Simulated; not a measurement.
# MgCdS2 (ordered alloy on rocksalt lattice): testing the settings of optics runs

Aim: run 4 optics inputs for MgCdS2 (ordered alloy on rocksalt lattice) as typed, and read from each log whether it ends well.

Computed with an electronic-structure code (plane waves, PAW; the settings change from run to run, as each input shows, unless a step's input says otherwise).

## (1) The system as given

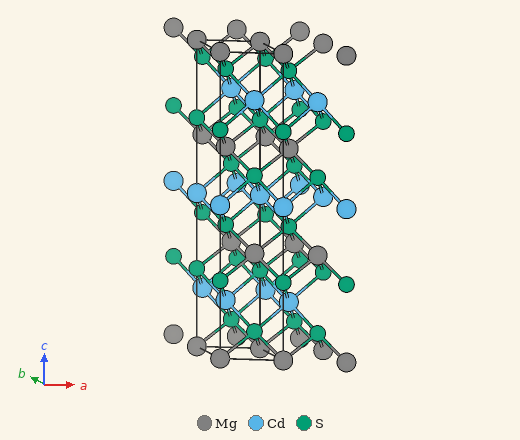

Start, viewed slightly off an axis; magnesium grey, cadmium blue, sulfur teal. 2×2×1 cells are drawn. Atoms on the faces are drawn again on the opposite ones. The cell drawn here is the conventional one.

As a file:

```cif
data_structure
_symmetry_space_group_name_H-M 'P 1'
_symmetry_Int_Tables_number 1
_cell_length_a 6.5417
_cell_length_b 6.5417
_cell_length_c 6.5417
_cell_angle_alpha 33.527
_cell_angle_beta 33.527
_cell_angle_gamma 33.527
_cell_volume 76.07
loop_
_atom_site_label
_atom_site_type_symbol
_atom_site_fract_x
_atom_site_fract_y
_atom_site_fract_z
_atom_site_occupancy
Mg1 Mg 0.00000 0.00000 0.00000 1
Cd1 Cd 0.50000 0.50000 0.50000 1
S1 S 0.25411 0.25411 0.25411 1
S2 S 0.74589 0.74589 0.74589 1
```

The cell was relaxed beforehand with r2SCAN; those runs aren't shown.

For scale, an earlier run with the standard settings (PBE, 6×6×6, gaussian width 0.1 eV, scissors 0 eV) gave ε∞ 7.32 (xx, yy), 7.51 (zz); tallest peak of ε₂: 14.6 at 5.25 eV.

## (2) Input 1

Contents of input.yaml:

```yaml
crystal:
  lattice:
    - [1.8867760225, 1.0893306445, 6.1682546546]
    - [-1.8867760225, 1.0893306445, 6.1682546546]
    - [0.0, -2.1786612889, 6.1682546546]
  atoms:
    - { symbol: Mg, position: [1.0, 0.0, 0.0] }
    - { symbol: Cd, position: [0.5, 0.5, 0.5] }
    - { symbol: S, position: [0.2541074848, 0.2541074848, 0.2541074848] }
    - { symbol: S, position: [0.7458925152, 0.7458925152, 0.7458925152] }
kpoints:
  mp_grid: { grid: [4, 4, 4] }
hamiltonian:
  xc: lda
scf:
  occupations: { method: fixed }
output:
  optics:
    e_range: [2, 30]
    de: 40
    sigma: 0.03
    scissors: 0.3
    scheme: fermi_dirac
    bands: { spectra_wanted_up_to: 30 }
```

Run with:

```bash
$ dft run input.yaml --threads 4 --pin off --max-ram 3686MiB --backend cpu --events-out ev --progress --plain --runs-dir out
```

Log, cut to the lines that bear on the results:

```text
Warning: RAYON_NUM_THREADS=4 ignored (pool sized by the plan → 4); use --threads N
[...]
Pseudopotentials: kind: paw
Pseudopotential: Mg, paw, valence charge 10, recommended cutoff 420 eV (normal), Mg.paw
Pseudopotential: Cd, paw, valence charge 20, recommended cutoff 420 eV (normal), Cd.paw
Pseudopotential: S, paw, valence charge 6, recommended cutoff 420 eV (normal), S.paw
Functional definition: SPW92
[...]
Crystal: 4 atoms, lattice volume = 76.067 Å³
Basis set: ecut = 420 eV, 1479 PW (Γ), FFT grids on a1−a3, a2−a3, a3
Bands: 26, of which v1, the nominal top of the filled ones, is band 21 counted from 1 (20 counted from 0)
Symmetry: 12 space group operations
Space group: R-3m (ITA 166), of the structure as read, at distance tolerance 4.2e-5 Å
k-points: 13 of 64
[...]
SCF iter   1: F=—  HF=-11762.496089 eV  |F-HF|=—  |Δ(HF+E_count)|=         —  Δρ=7.91e-3  dr2=3.31e-2  ethr=1.77e-3  ⟨swp⟩=4.8  Hψ=1216  notcnv=0  defer=37
[...]
SCF iter   9: F=-11762.482378 eV  HF=-11762.482378 eV  |F-HF|=1.82e-12  |Δ(HF+E_count)|=  5.46e-12  Δρ=4.19e-8  dr2=1.54e-12  ethr=1.00e-12  ⟨swp⟩=7.9  Hψ=1384  notcnv=0
[...]
NSCF: frozen V_eff on 13 k-points
[...]
NSCF: frozen V_eff on 1 k-points
NSCF: frozen V_eff on 1 k-points
NSCF: frozen V_eff on 1 k-points
SCF converged after 9 iterations
Free energy (F): -11762.482378 eV
[...]
E sigma→0 (E₀):  -11762.482378 eV
Fermi energy:    7.952833 eV
[...]
--- Band table (eV; the first three rows and the last of 13) ---
  k-point 0: bands = ["-93.2946", "-66.2816", "-54.4489", "-54.4489", "-54.4439", "-33.7143", "-33.7047", "-33.7047", "-4.7579", "-3.4887", "0.2662", "0.2723", "0.2723", "0.5434", "0.5434", "2.9981", "7.5582", "7.5793", "7.5793", "7.6292", "7.6292", "9.8799", "11.7748", "14.1481", [...]
[...]
```

It took 24 s on 4 threads of Arm Neoverse V1, shared host; peak memory 0.76 GiB.

What is wrong: The run ended without an error, but left no usable result. The energy step is wider than the whole range. To mend it, take a step of about 0.05 eV.

## (3) Input 2

input.yaml: that of step 2 with these lines changed.

```diff
@@ -18,7 +18,7 @@
   optics:
-    e_range: [2, 30]
-    de: 40
-    sigma: 0.03
+    e_range: [0, 15]
+    de: 0.05
+    sigma: 0.05
     scissors: 0.3
-    scheme: fermi_dirac
-    bands: { spectra_wanted_up_to: 30 }
+    scheme: gaussian
+    bands: { spectra_wanted_up_to: 15 }
```

Run with:

```bash
$ dft run input.yaml --threads 4 --pin off --max-ram 3686MiB --backend cpu --events-out ev --progress --plain --runs-dir out
```

Log:

```text
Warning: RAYON_NUM_THREADS=4 ignored (pool sized by the plan → 4); use --threads N
basis.fft_grid_basis auto: the FFT boxes are laid along the combinations [[1, 0, -1], [0, 1, -1], [0, 0, 1]] of the cell's own vectors, 3.774, 3.774 and 6.542 Å long. The dense box has 27×27×45 points. Along the cell's own vectors, as sized, it would have 45×45×45, 2.78 times as many. Of the 12 symmetry operations that the crystal satisfies within crystal.symmetry.tolerance (time reversal apart; of a slab, those that keep its plane) the dense box along the cell's own vectors carries 12, and the one as laid loses 8 of those. basis.fft_grid_basis: typed keeps the cell's own vectors: state it where this run's energies or levels are differenced outside the engine with another run's, or held beside a run that keeps those vectors.
Engine: dft, aarch64-unknown-linux-gnu
[... 5 set-up lines as earlier in the session ...]
  exchange = slater_x
  correlation = pw_c
Crystal: 4 atoms, lattice volume = 76.067 Å³
Basis set: ecut = 420 eV, 1479 PW (Γ), FFT grids on a1−a3, a2−a3, a3
Bands: 26, of which v1, the nominal top of the filled ones, is band 21 counted from 1 (20 counted from 0)
[... 2 set-up lines as earlier in the session ...]
k-points: 13 of 64
Non-local potential: Mg, projectors of the file, l = 0: 3, l = 1: 2, l = 2: 1
Non-local potential: Cd, projectors of the file, l = 0: 3, l = 1: 2, l = 2: 2, l = 3: 1
Non-local potential: S, projectors of the file, l = 0: 2, l = 1: 2, l = 2: 2
PAW form: soft (Blöchl's): semilocal exchange-correlation on the pseudo side does not see the compensation charge
PAW frozen core: Mg, regenerated for the run's functional, and the local potential with it (the file was generated under x = pbe(κ = 0.804, μ = 0.2195149727645171), c = pbe(β = 0.06672455060314922))
PAW frozen core: Cd, regenerated for the run's functional, and the local potential with it (the file was generated under x = pbe(κ = 0.804, μ = 0.2195149727645171), c = pbe(β = 0.06672455060314922))
PAW frozen core: S, regenerated for the run's functional, and the local potential with it (the file was generated under x = pbe(κ = 0.804, μ = 0.2195149727645171), c = pbe(β = 0.06672455060314922))
PAW one-centre angular grid: Mg, 110 points (default); XC on 64 Gauss nodes
PAW one-centre angular grid: Cd, 590 points (default); XC on 64 Gauss nodes
PAW one-centre angular grid: S, 110 points (default); XC on 64 Gauss nodes
Initial density: superposition of atomic densities (neutral atoms: chi_scale 0, normalization atom), corrected by the library's trained network
Initial wavefunctions: pseudopotential atomic-orbital guess
Functional: x = slater, c = lda
SCF iter   1: F=—  HF=-11762.496089 eV  |F-HF|=—  |Δ(HF+E_count)|=         —  Δρ=7.91e-3  dr2=3.31e-2  ethr=1.77e-3  ⟨swp⟩=4.8  Hψ=1216  notcnv=0  defer=37
preconditioner: auto → Resta (q_TF=auto, 2.471 Å⁻¹)  ε∞=4.8  [insulator: Δε(μ)=1.093 eV  Ē_g=11.076 eV  n_scr=22 (ndim 8)  ℏωp=21.7 eV  f_vac=0.000  ε∞_Penn≈4.8]
SCF iter   2: F=—  HF=-11762.484449 eV  |F-HF|=—  |Δ(HF+E_count)|=   1.16e-2  Δρ=3.25e-3  dr2=6.23e-3  ethr=7.89e-5  ⟨swp⟩=2.1  Hψ=612  notcnv=0  defer=39
SCF iter   3: F=—  HF=-11762.482492 eV  |F-HF|=—  |Δ(HF+E_count)|=   1.96e-3  Δρ=9.47e-4  dr2=4.85e-4  ethr=1.48e-5  ⟨swp⟩=2.4  Hψ=504  notcnv=0  defer=39
SCF iter   4: F=—  HF=-11762.482370 eV  |F-HF|=—  |Δ(HF+E_count)|=   1.22e-4  Δρ=1.90e-4  dr2=2.23e-5  ethr=1.15e-6  ⟨swp⟩=2.4  Hψ=446  notcnv=0  defer=27
SCF iter   5: F=—  HF=-11762.482368 eV  |F-HF|=—  |Δ(HF+E_count)|=   2.48e-6  Δρ=4.46e-5  dr2=1.01e-6  ethr=5.31e-8  ⟨swp⟩=2.5  Hψ=532  notcnv=0  defer=14
SCF iter   6: F=—  HF=-11762.482378 eV  |F-HF|=—  |Δ(HF+E_count)|=   1.06e-5  Δρ=7.21e-6  dr2=3.25e-8  ethr=2.41e-9  ⟨swp⟩=2.0  Hψ=505  notcnv=0  defer=13
SCF iter   7: F=—  HF=-11762.482378 eV  |F-HF|=—  |Δ(HF+E_count)|=   4.78e-9  Δρ=1.70e-6  dr2=2.29e-9  ethr=7.73e-11  ⟨swp⟩=2.0  Hψ=585  notcnv=0  defer=13
SCF iter   8: F=—  HF=-11762.482378 eV  |F-HF|=—  |Δ(HF+E_count)|=  4.09e-10  Δρ=3.64e-7  dr2=8.85e-11  ethr=5.46e-12  ⟨swp⟩=2.2  Hψ=479  notcnv=0  defer=13
SCF iter   9: F=-11762.482378 eV  HF=-11762.482378 eV  |F-HF|=1.82e-12  |Δ(HF+E_count)|=  5.46e-12  Δρ=4.19e-8  dr2=1.54e-12  ethr=1.00e-12  ⟨swp⟩=7.9  Hψ=1384  notcnv=0
SCF 1 converged in 9 iterations: F = -11762.482378 eV  dr2 = 1.54e-12
NSCF: frozen V_eff on 13 k-points
Optics k sum: 0 of 13 k-points
[...]
NSCF: frozen V_eff on 1 k-points
NSCF: frozen V_eff on 1 k-points
NSCF: frozen V_eff on 1 k-points
output.optics: what the bands over the 49 summed would add to eps1, eps2 and the energy-loss function is held between a lower and an upper bound (8 Lanczos steps). eps1, eps2 and their loss function (loss_summed_bands) are given on every row as the summed bands alone make them. Along an axis, on a row where the two bounds hold the loss function to about 1 % of the greater of itself and 0.5 % of |1/eps|, its cell (loss_completed) is given, with the completed eps1 and eps2 that it is formed of (a cell that is left empty reads nan in the table and null in the record). The two bounds hold it so along every axis on all 301 rows up to 15.000 eV. The run works to bound the rows up to 15.000 eV and no higher ones: a peak of the loss function over that energy may be left empty with no warning. To have the run work for it, set output.optics.bands.spectra_wanted_up_to to a higher energy. perfect_screening_sum, loss_f_sum_n_eff and, beside carriers, perfect_screening_limit are those of loss_summed_bands: over the bounded function the two sums would run over rows that are not all bounded, and lack what the bands left out lay past the top of the energy grid. Bounded is said of the bands left out alone, which are those that the basis at basis.ecutwfc holds: it says nothing of that cutoff, of the k-point mesh, of what the sum inside its cells errs by (eps2_relative_error), of the factors of all_electron_strengths, nor of how far the SCF is converged. The bands left out are taken at the k-points, and what their mean over the points' cells stands off that by is in neither bound: the run's estimate of it, which the test of a row counts in, is 0.12 % of |eps| at the most among the values given; where the mean stood off by over 0.5 % the points' spread read 0.1 to 3 times that
SCF converged after 9 iterations
Free energy (F): -11762.482378 eV
Harris-Foulkes:  -11762.482378 eV  (|F-HF|=1.82e-12)
Internal energy: -11762.482378 eV  (E = F + TS)
E sigma→0 (E₀):  -11762.482378 eV
Fermi energy:    7.952833 eV
--- Per-component energies (eV) ---
  E_band       = -788.880505
  E_kinetic    = 797.295058
  E_local      = -5445.418510  (includes V_loc(G=0)·N_el)
  E_nonlocal   = 196.692635
  E_hartree    = 2340.826029
  E_xc         = -397.786746
  E_vxc        = -435.546645  (∫ρ·V_xc dr)
  E_paw        = -5357.734210  (= ΣΔE_a)
  E_vpaw       = -583.555176  (= ΣTr[D̂ρ^β])
  E_aug_tail   = 0.000011  (compensation charges beyond the density's cutoff)
  E_ewald      = -3897.580087
  E_core_change = 1.223443  (= ΣΔE_core)
  E_smearing   = -0.000000  (= −TS)
  E_closure    = 0.000000  (closes the sum)
  Σ components = -11762.482378   (vs F -11762.482378, Δ=0.00e0)
--- Band table (eV; the first three rows and the last of 13) ---
  k-point 0: bands = ["-93.2946", "-66.2816", "-54.4489", "-54.4489", "-54.4439", "-33.7143", "-33.7047", "-33.7047", "-4.7579", "-3.4887", "0.2662", "0.2723", "0.2723", "0.5434", "0.5434", "2.9981", "7.5582", "7.5793", "7.5793", "7.6292", "7.6292", "9.8799", "11.7748", "14.1481", "14.1481", "15.6415"]
  k-point 1: bands = ["-93.2945", "-66.2816", "-54.4498", "-54.4492", "-54.4438", "-33.7141", "-33.7065", "-33.7052", "-4.2708", "-3.4277", "0.3001", "0.3364", "0.4595", "0.5710", "0.5781", "3.6300", "5.2748", "5.4278", "7.0503", "7.2345", "7.4262", "11.4144", "12.5134", "14.2900", "14.8954", "14.9719"]
  k-point 2: bands = ["-93.2945", "-66.2815", "-54.4508", "-54.4494", "-54.4437", "-33.7138", "-33.7084", "-33.7056", "-3.6703", "-3.3235", "0.2825", "0.3260", "0.4240", "0.7014", "0.8012", "3.7333", "3.8492", "5.5599", "6.1239", "6.5598", "6.9350", "10.8640", "11.6261", "13.9763", "14.6529", "15.5467"]
  k-point 12: bands = ["-93.2946", "-66.2816", "-54.4489", "-54.4489", "-54.4439", "-33.7143", "-33.7047", "-33.7047", "-4.2461", "-4.1815", "0.2752", "0.2752", "0.3378", "0.5439", "0.5439", "4.6638", "4.8575", "7.2414", "7.2414", "7.9528", "7.9528", "11.8496", "11.9940", "14.7801", "15.0973", "15.0973"]
```

Wall time 11 s (4 threads of Arm Neoverse V1, shared host); peak memory 0.69 GiB.

From the head of optics.tsv:

```
# eps_inf(xx yy zz) = 7.500169 7.500169 7.698501
# eps_inf_bands = all
# eps_inf_summed_bands(xx yy zz) = 7.389977 7.389977 7.589841
# eps_inf_completed(xx yy zz) = 7.500169 7.500169 7.698501
# eps2_relative_error = 0.0028
# eps_inf_relative_error = 0.0038
# f_sum_n_eff(xx yy zz) = 18.615372 18.615372 18.674253 of n_electrons = 42.000000
# n_bands = 49
# n_bands_set_by = photon_energy
# valid_up_to_ev = 20.686076
# least_direct_gap_ev = 1.328005e0 at k(fractional) = 0.000000 -0.500000 -0.500000, k_point = 6, channel = 0, bands = 20 21 (counted from 0)
```

The dielectric function from optics.tsv (yy equals xx), one row in 17 (narrow peaks fall between the rows):

```
E (eV)  ε₂ xx  ε₂ zz  ε₁ xx  ε₁ zz
  2.00   0.04   0.01   8.58   8.86
  2.85   0.93   0.99  10.63  11.23
  3.70   4.78   6.26  13.60  14.81
  4.55  14.71  12.67  12.84   9.16
  5.40  14.34  16.91   1.60   2.74
  6.25   7.17   6.47  -0.22  -0.28
  7.10   7.07   6.90   0.37  -0.40
  7.95   7.51   6.97  -2.60  -3.48
  8.80   4.24   4.09  -2.72  -2.46
  9.65   3.07   3.74  -2.78  -2.75
 10.50   2.15   2.08  -2.26  -2.06
 11.35   1.43   1.24  -1.67  -1.72
 12.20   1.23   1.20  -1.14  -0.99
 13.05   0.88   0.88  -0.79  -0.82
 13.90   1.03   0.99  -0.61  -0.59
 14.75   0.86   0.80  -0.43  -0.39
```

Tallest peaks of ε₂ (mean of the periodic axes): 15.7 at 4.65 eV, 13.8 at 4.90 eV, 15.9 at 5.30 eV.

## (4) Input 3

input.yaml: that of step 3 with these lines changed.

```diff
@@ -11,5 +11,5 @@
 kpoints:
-  mp_grid: { grid: [4, 4, 4] }
+  mp_grid: { grid: [8, 8, 8] }
 hamiltonian:
-  xc: lda
+  xc: pbe
 scf:
@@ -18,7 +18,12 @@
   optics:
-    e_range: [0, 15]
-    de: 0.05
-    sigma: 0.05
+    e_range: [0, 10]
+    de: 0.1
+    sigma: 0.25
     scissors: 0.3
     scheme: gaussian
-    bands: { spectra_wanted_up_to: 15 }
+    bands: { spectra_wanted_up_to: 10 }
+    kdotp_interpolation: "off"
+  write_density: true
+  write_potential: true
+  elf: true
+  volumetric_format: npy
```

Run with:

```bash
$ dft run input.yaml --threads 4 --pin off --max-ram 3686MiB --backend cpu --events-out ev --progress --plain --runs-dir out
```

Log:

```text
Warning: RAYON_NUM_THREADS=4 ignored (pool sized by the plan → 4); use --threads N
basis.fft_grid_basis auto: the FFT boxes are laid along the combinations [[1, -1, 0], [0, 1, 0], [0, -1, 1]] of the cell's own vectors, 3.774, 6.542 and 3.774 Å long. The dense box has 27×45×27 points. Along the cell's own vectors, as sized, it would have 45×45×45, 2.78 times as many. Of the 12 symmetry operations that the crystal satisfies within crystal.symmetry.tolerance (time reversal apart; of a slab, those that keep its plane) the dense box along the cell's own vectors carries 12, and the one as laid loses 8 of those. basis.fft_grid_basis: typed keeps the cell's own vectors: state it where this run's energies or levels are differenced outside the engine with another run's, or held beside a run that keeps those vectors. Those combinations have planes normal to reciprocal vector 3, as the cell's own vectors have. Each planar average written beside output.write_density, output.write_potential has a row for each plane of the box: 27. The volumetric files lie along those combinations, not along the cell's own vectors: a cube or XSF file states them, and fields.json those of NumPy files.
[... 5 set-up lines as earlier in the session ...]
Functional definition: PBE
  parameter kappa = 0.804
  parameter beta = 0.06672455060314922
  exchange = pbe_x(kappa = kappa, mu = beta*pi^2/3)
  correlation = pbe_c(beta = beta)
Crystal: 4 atoms, lattice volume = 76.067 Å³
Basis set: ecut = 420 eV, 1479 PW (Γ), FFT grids on a1−a2, a2, −a2+a3
Bands: 26, of which v1, the nominal top of the filled ones, is band 21 counted from 1 (20 counted from 0)
[... 2 set-up lines as earlier in the session ...]
k-points: 65 of 512
[... 9 set-up lines as earlier in the session ...]
Functional: x = pbe(κ = 0.804, μ = 0.2195149727645171), c = pbe(β = 0.06672455060314922)
SCF iter   1: F=—  HF=-11986.220507 eV  |F-HF|=—  |Δ(HF+E_count)|=         —  Δρ=6.01e-4  dr2=2.87e-4  ethr=1.77e-3  ⟨swp⟩=5.0  Hψ=6079  notcnv=0  defer=191
preconditioner: auto → Resta (q_TF=auto, 2.471 Å⁻¹)  ε∞=4.7  [insulator: Δε(μ)=1.416 eV  Ē_g=11.225 eV  n_scr=22 (ndim 8)  ℏωp=21.7 eV  f_vac=0.000  ε∞_Penn≈4.7]
SCF iter   2: F=—  HF=-11986.221411 eV  |F-HF|=—  |Δ(HF+E_count)|=   9.04e-4  Δρ=2.95e-4  dr2=5.76e-5  ethr=6.83e-7  ⟨swp⟩=3.0  Hψ=4050  notcnv=0  defer=195
SCF iter   3: F=—  HF=-11986.221498 eV  |F-HF|=—  |Δ(HF+E_count)|=   8.76e-5  Δρ=1.07e-4  dr2=9.94e-6  ethr=1.37e-7  ⟨swp⟩=2.0  Hψ=2310  notcnv=0  defer=183
SCF iter   4: F=—  HF=-11986.221500 eV  |F-HF|=—  |Δ(HF+E_count)|=   1.58e-6  Δρ=2.69e-5  dr2=5.92e-7  ethr=2.37e-8  ⟨swp⟩=2.0  Hψ=2359  notcnv=0  defer=72
SCF iter   5: F=—  HF=-11986.221512 eV  |F-HF|=—  |Δ(HF+E_count)|=   1.19e-5  Δρ=8.87e-6  dr2=4.06e-8  ethr=1.41e-9  ⟨swp⟩=2.0  Hψ=2364  notcnv=0  defer=65
SCF iter   6: F=—  HF=-11986.221512 eV  |F-HF|=—  |Δ(HF+E_count)|=   1.82e-8  Δρ=2.06e-6  dr2=2.52e-9  ethr=9.66e-11  ⟨swp⟩=2.0  Hψ=2860  notcnv=0  defer=65
SCF iter   7: F=—  HF=-11986.221512 eV  |F-HF|=—  |Δ(HF+E_count)|=   2.36e-9  Δρ=6.09e-7  dr2=1.77e-10  ethr=6.01e-12  ⟨swp⟩=2.0  Hψ=2859  notcnv=0  defer=65
SCF iter   8: F=-11986.221512 eV  HF=-11986.221512 eV  |F-HF|=1.82e-12  |Δ(HF+E_count)|=  1.51e-10  Δρ=8.25e-8  dr2=3.89e-12  ethr=1.00e-12  ⟨swp⟩=7.0  Hψ=8034  notcnv=0
SCF 1 converged in 8 iterations: F = -11986.221512 eV  dr2 = 3.89e-12
NSCF: frozen V_eff on 65 k-points
NSCF: frozen V_eff on 1 k-points
NSCF: frozen V_eff on 1 k-points
NSCF: frozen V_eff on 1 k-points
SCF converged after 8 iterations
Free energy (F): -11986.221512 eV
Harris-Foulkes:  -11986.221512 eV  (|F-HF|=1.82e-12)
Internal energy: -11986.221512 eV  (E = F + TS)
E sigma→0 (E₀):  -11986.221512 eV
Fermi energy:    8.166700 eV
--- Per-component energies (eV) ---
  E_band       = -780.876048
  E_kinetic    = 796.875599
  E_local      = -5437.987407  (includes V_loc(G=0)·N_el)
  E_nonlocal   = 186.681162
  E_hartree    = 2345.082088
  E_xc         = -401.363977
  E_vxc        = -435.848274  (∫ρ·V_xc dr)
  E_paw        = -5577.928899  (= ΣΔE_a)
  E_vpaw       = -580.761306  (= ΣTr[D̂ρ^β])
  E_aug_tail   = 0.000011  (compensation charges beyond the density's cutoff)
  E_ewald      = -3897.580087
  E_smearing   = -0.000000  (= −TS)
  E_closure    = 0.000000  (closes the sum)
  Σ components = -11986.221512   (vs F -11986.221512, Δ=0.00e0)
--- Band table (eV; the first three rows and the last of 65) ---
  k-point 0: bands = ["-93.2316", "-66.7378", "-54.3121", "-54.3121", "-54.3036", "-33.4968", "-33.4883", "-33.4883", "-4.5419", "-3.3071", "0.5487", "0.5487", "0.5528", "0.8174", "0.8174", "3.3272", "7.7868", "7.8010", "7.8010", "7.8450", "7.8450", "10.3508", "12.1977", "14.5624", "14.5624", "16.0594"]
  k-point 1: bands = ["-93.2316", "-66.7378", "-54.3124", "-54.3122", "-54.3036", "-33.4967", "-33.4888", "-33.4884", "-4.4114", "-3.2909", "0.5619", "0.5756", "0.6201", "0.8126", "0.8174", "3.4844", "6.8629", "7.0240", "7.6564", "7.7085", "7.8770", "11.2287", "12.8564", "13.8731", "14.9732", "15.9820"]
  k-point 2: bands = ["-93.2316", "-66.7377", "-54.3130", "-54.3123", "-54.3035", "-33.4965", "-33.4901", "-33.4887", "-4.0653", "-3.2448", "0.5786", "0.6134", "0.7365", "0.8437", "0.8488", "3.9594", "5.5499", "5.7100", "7.2836", "7.4632", "7.6606", "11.8477", "12.9355", "14.7018", "15.2890", "15.3497"]
  k-point 64: bands = ["-93.2316", "-66.7378", "-54.3121", "-54.3121", "-54.3036", "-33.4968", "-33.4883", "-33.4883", "-4.0475", "-3.9715", "0.5516", "0.5516", "0.6202", "0.8180", "0.8180", "4.9907", "5.1399", "7.4660", "7.4660", "8.1667", "8.1667", "12.2620", "12.4357", "15.1700", "15.4978", "15.4978"]
```

Run time: 11 s. Hardware: 4 threads of Arm Neoverse V1, shared host; peak memory 0.62 GiB.

From the head of optics.tsv:

```
# eps_inf(xx yy zz) = 7.054029 7.054029 7.173123
# eps_inf_bands = all
# eps_inf_summed_bands(xx yy zz) = 6.911589 6.911589 7.030237
# eps_inf_completed(xx yy zz) = 7.054029 7.054029 7.173123
# eps_inf_relative_error = 0.0093
# f_sum_n_eff(xx yy zz) = 16.783906 16.783906 16.772142 of n_electrons = 42.000000
# n_bands = 40
# n_bands_set_by = photon_energy
# valid_up_to_ev = 16.362868
# least_direct_gap_ev = 1.594144e0 at k(fractional) = 0.000000 -0.500000 -0.500000, k_point = 20, channel = 0, bands = 20 21 (counted from 0)
```

The dielectric function from optics.tsv (yy equals xx), one row in 5 (narrow peaks fall between the rows):

```tsv
E (eV)	ε₂ xx	ε₂ zz	ε₁ xx	ε₁ zz
2.10	0.00	0.00	8.05	8.19
2.60	0.26	0.19	9.19	9.28
3.10	0.82	0.34	9.82	10.47
3.60	2.36	3.68	12.58	12.87
4.10	6.45	8.02	12.66	14.05
4.60	11.13	10.89	12.76	9.62
5.10	12.20	12.61	6.64	8.60
5.60	12.69	12.54	0.80	2.07
6.10	8.40	9.64	-0.40	-1.63
6.60	6.80	6.72	2.24	1.83
7.10	8.84	8.21	0.18	-0.71
7.60	7.61	7.95	-1.25	-0.58
8.10	7.11	6.72	-1.86	-2.81
8.60	5.80	5.36	-3.83	-2.92
9.10	3.50	4.09	-2.66	-2.72
9.60	3.90	3.57	-2.31	-2.46
```

Tallest peaks of ε₂ (mean of the periodic axes): 12.8 at 4.80 eV, 14.5 at 5.40 eV, 9.2 at 6.90 eV.

(Part 1 of 2 ends here.)
